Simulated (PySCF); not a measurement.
**SeN (doublet): density, localisation and related maps**

```xyz
2

Se    0.0000    0.0000   -0.2456
N     0.0000    0.0000    1.4014
```

Theory: PBE0/cc-pVTZ(-PP), non-relativistic Hamiltonian with scalar-relativistic core potentials where named, at a bond length of 1.647 Å (PySCF 2.14.0).

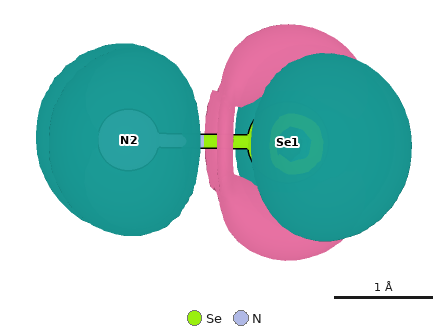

Figure 1. Isosurfaces of the spin density (α minus β) at +0.02 (teal) and −0.02 e/Å³ (pink), seen from one side.

> Which atoms carry the spin?

The unpaired spin (1 electron) lies mostly on N2 (about 0.7) and Se1 (about 0.3), in electrons by Hirshfeld's partition.

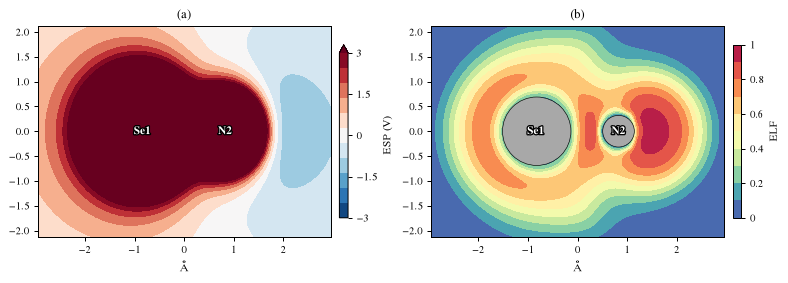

Figure 2. (a) molecular electrostatic potential; (b) electron localisation function on a plane that holds the molecular axis. Grey discs cover the atomic cores in the ELF map.

> What does the map show?

- The plane passes through Se and N nuclei.
- Se–N (1.65 Å): the ELF peaks at about 0.85 between the atoms; localised, covalent bonding.
- The ELF also peaks beside N2, away from the bonds: non-bonding electrons, paired or unpaired.
- In this plane, outside the dense part of the molecule, the potential is most negative (−1.3 V) near N2.

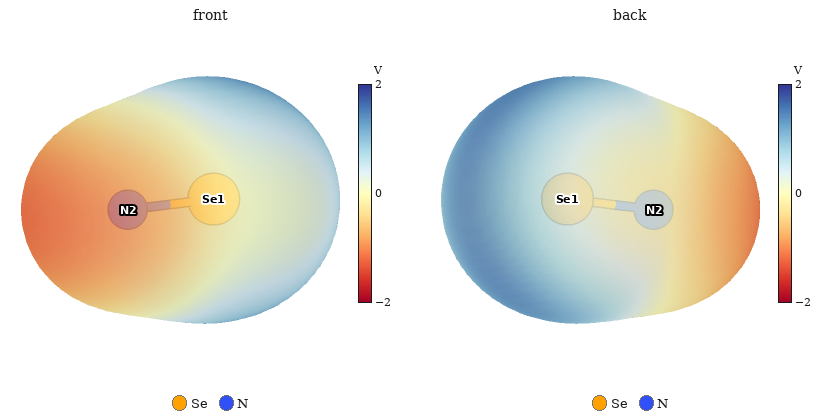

Figure 3. The electrostatic potential painted on the density surface at 0.002 e/bohr³, seen from the front and from behind; red is negative and blue positive.

> Describe the electrostatic potential map.

The most negative region (about −1.2 V) lies over N2, the most positive (about +1.5 V) over Se1. N2 is a likely acceptor of a hydrogen bond.
